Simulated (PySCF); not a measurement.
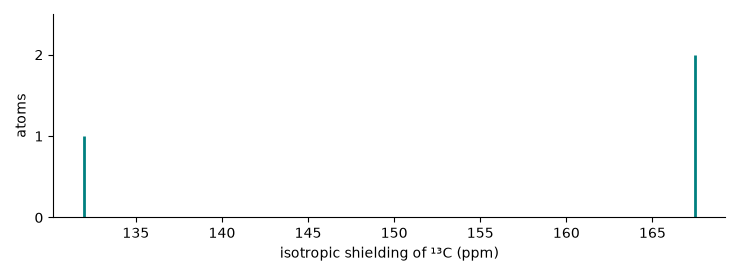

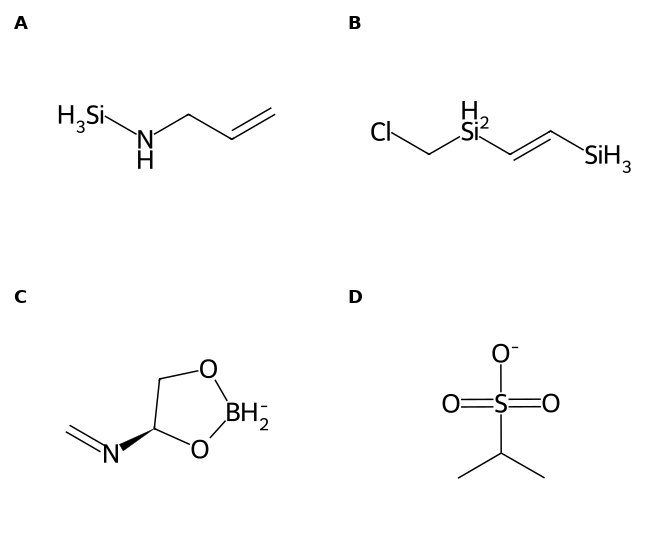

The sticks are computed shieldings of one of the molecules, for one fixed geometry (GFN2-xTB) with near-equal lines merged to their mean. Low shielding means a high chemical shift. Method: GIAO PBE0/pcSseg-1 NMR shielding, non-relativistic, gas phase (PySCF 2.14.0).

### Match the spectrum to a structure.

D, `CC(C)S(=O)(=O)[O-]`. Its 3 C atoms give lines at 132.0, 167.5 (2 atoms) ppm.

The geometry is semi-empirical. Around B, Si such bond lengths and angles can be off by a tenth of an ångström or more and by several degrees, and values that hang on the shape move with them.

Cost: 4 timed runs behind this (PBE0/pcSseg-1 NMR shielding; inputs of 14 to 15 atoms) took 12 to 19 s of wall time each, on one thread (processor not recorded).
